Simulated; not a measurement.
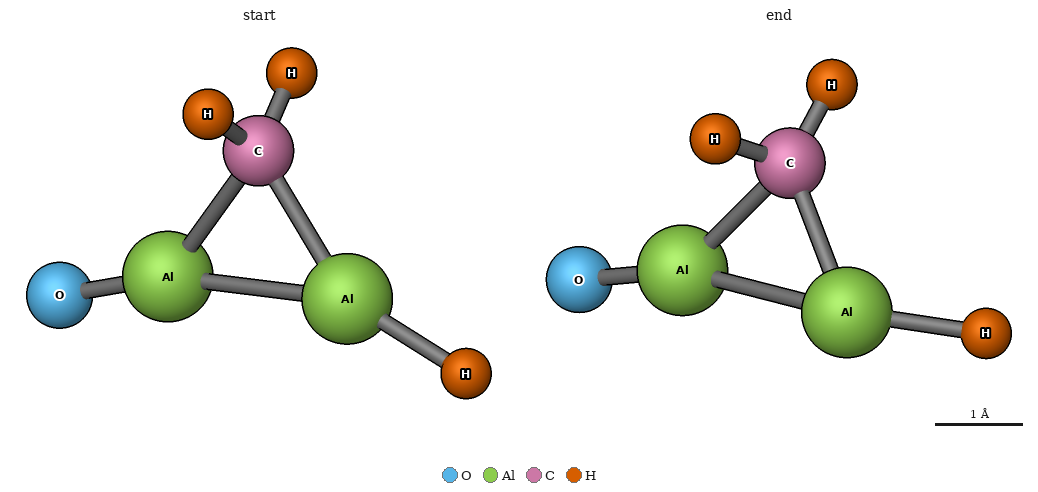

The structure of CH₃Al₂O (charge −1) before (left) and after (right) a relaxation, at one scale.

A ball-and-stick model, seen at a tilt.

All numbers below come from RKS PBE0-D4/def2-TZVPD.

Input file:
```yaml
crystal:
  periodic: [false, false, false]
  atoms:
    - {symbol: O, position_ang: [-0.901400, -2.740610, 1.072990]}
    - {symbol: Al, position_ang: [-0.568510, -1.358330, 0.355750]}
    - {symbol: C, position_ang: [0.604020, 0.479340, 0.511970]}
    - {symbol: Al, position_ang: [-0.426800, 0.609630, -1.213180]}
    - {symbol: H, position_ang: [1.709900, 0.344150, 0.537440]}
    - {symbol: H, position_ang: [0.401770, 1.121340, 1.399810]}
    - {symbol: H, position_ang: [-0.818980, 1.544470, -2.664770]}
basis:
  gaussian: {orbitals: def2-TZVPD}
total_charge: -1
hamiltonian: {xc: pbe0, dispersion: d4}
relax: {f_tol: 0.005, max_steps: 200}
```

Command:
```bash
dft run in.yaml --threads 2 --pin off --events-out ev --progress --plain --max-ram 4352MiB
```

Question: What changed between the two?

Answer: Over 16 accepted moves (17 points after the start) the energy falls by 13.4 kcal/mol. Largest force component: 2.1 eV/Å at the start, 0.0019 eV/Å at the end. The line search rejected the trial step at point 7 of the run, counted from 0. H7 moves most after the best rigid fit: 0.53 Å. Largest moves by element: H 0.53 Å, Al 0.45 Å, C 0.22 Å, O 0.18 Å. Among the contacts that change: Al2–C3 2.185 → 2.026 Å, Al4–H7 1.771 → 1.640 Å, C3–Al4 2.014 → 1.953 Å, O1–Al2 1.592 → 1.625 Å. Bond angles that change, for instance: C3–Al4–H7 148.2° → 118.8°, Al2–C3–H5 115.6° → 87.5°, Al4–C3–H5 122.4° → 108.3°. Cost: 46 s on 2 threads of Intel Xeon 6975P-C, on a shared host.
